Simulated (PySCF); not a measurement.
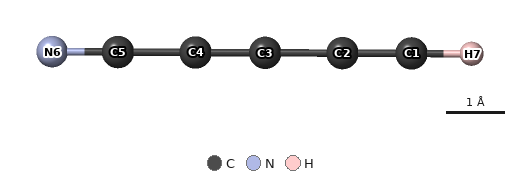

Figure 1. The input geometry (ball-and-stick view, seen on its broad side; atoms are numbered from 1 in the order of the input). Bond lengths as drawn: C–C 1.21 to 1.36 Å, C–H 1.05 Å and C–N 1.15 Å.

NMR shielding calculation, with input and output: C$_{5}$HN

The run: NMR shielding calculation of C$_{5}$HN (penta-2,4-diynenitrile). Method and program: GIAO PBE0/6-31G* NMR shielding, non-relativistic, gas phase (PySCF 2.14.0).

The geometry comes from this level: GFN2-xTB. Figures and captions count atoms from 1; the log counts them from 0 in places.

What the program printed
```
coarse grid: 7112 points
cycle   1  E = -245.4296654784  dE =  1.105e+00  |g| = 4.020e-01  |ddm| = 8.438e+00
cycle   2  E = -245.3146385587  dE =  1.150e-01  |g| = 8.080e-01  |ddm| = 3.452e+00
cycle   3  E = -245.4671598155  dE = -1.525e-01  |g| = 1.211e-01  |ddm| = 2.616e+00
cycle   4  E = -245.4705802956  dE = -3.420e-03  |g| = 4.258e-02  |ddm| = 2.572e-01
cycle   5  E = -245.4709191779  dE = -3.389e-04  |g| = 2.555e-02  |ddm| = 7.845e-02
cycle   6  E = -245.4710765712  dE = -1.574e-04  |g| = 4.166e-03  |ddm| = 3.912e-02
cycle   7  E = -245.4710807966  dE = -4.225e-06  |g| = 6.489e-04  |ddm| = 7.634e-03
final grid: 72408 points
cycle   8  E = -245.4221270090  dE = -1.758e-05  |g| = 3.349e-03  |ddm| = 7.775e-02
cycle   9  E = -245.4221258120  dE =  1.197e-06  |g| = 4.066e-03  |ddm| = 2.759e-02
cycle  10  E = -245.4221290734  dE = -3.261e-06  |g| = 2.024e-03  |ddm| = 1.144e-02
cycle  11  E = -245.4221302328  dE = -1.159e-06  |g| = 1.820e-04  |ddm| = 4.682e-03
cycle  12  E = -245.4221302383  dE = -5.447e-09  |g| = 1.027e-04  |ddm| = 4.313e-04
cycle  13  E = -245.4221302403  dE = -2.001e-09  |g| = 4.717e-05  |ddm| = 1.432e-04
cycle  14  E = -245.4221302410  dE = -6.875e-10  |g| = 8.399e-06  |ddm| = 5.956e-05
```

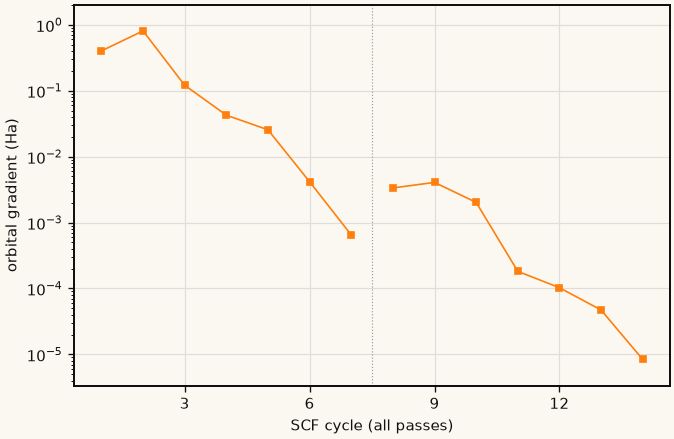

Figure 2. Convergence of the self-consistent field: orbital gradient against the SCF cycle. The dotted line marks the change from a coarse to the final integration grid. The first 7 cycles use a coarse grid, the final grid takes over at cycle 8, and the field converges after 14 cycles in all.

```
converged SCF energy = -245.4221302410

GIAO shielding tensors (ppm)
atom      isotropic    diamagn.    paramagn.     s11        s22        s33       span
  0 C      128.773     312.490    -183.716     52.892     52.892    280.535    227.644
  1 C      132.338     207.409     -75.071     54.528     54.529    287.955    233.427
  2 C      133.191     234.792    -101.601     55.747     55.748    288.079    232.331
  3 C      148.178     254.035    -105.857     78.076     78.077    288.380    210.304
  4 C       97.887     276.741    -178.854      2.849      2.849    287.963    285.114
  5 N        0.698     346.567    -345.869   -170.025   -170.024    342.142    512.167
  6 H       31.258      33.455      -2.197     26.155     26.155     41.463     15.307
```

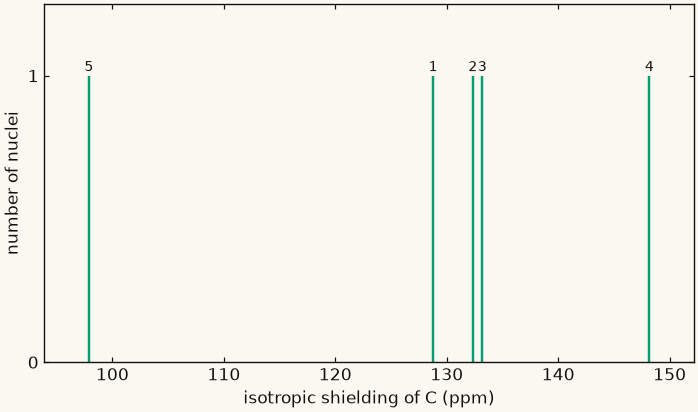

Figure 3. Isotropic shieldings of the carbon nuclei in this fixed geometry, labelled by atom number; shielding grows to the right, so chemical shift grows to the left. The least shielded is C5 (97.9 ppm), the most shielded C4 (148.2 ppm).

This output came from the following input.

Input file
```
{"job": {"kind": "nmr", "xc": "PBE0", "basis": "6-31G*", "pop": false}, "charge": 0, "multiplicity": 1}
C     -2.525870     0.391172     0.141031
C     -1.333368     0.207042     0.132525
C      0.000681     0.001275     0.123623
C      1.202962    -0.184122     0.117442
C      2.542074    -0.392289     0.108240
N      3.678990    -0.570801     0.101827
H     -3.562135     0.552627     0.147826
```

The first line tells a small driver script what to run in PySCF; the rest is the geometry in Å.

Run as:
```bash
OMP_NUM_THREADS=1 python <driver script> task.json out
```

Key numbers

```csv
quantity,value
outcome,converged
total energy,−245.422130 hartree
HOMO,−8.02 eV
LUMO,−2.17 eV
dipole moment,4.61 D
"isotropic shielding, C",97.9 to 148.2 ppm
"isotropic shielding, N",0.7 ppm
"isotropic shielding, H",31.3 ppm
hardware,"1 CPU thread, shared host"
wall time,2.9 s
peak memory,0.41 GiB
```

Notes

Settings chosen away from the usual ones: PBE0/6-31G*.

Hardware used: one thread of Arm Neoverse V2. The machine was shared with other jobs.
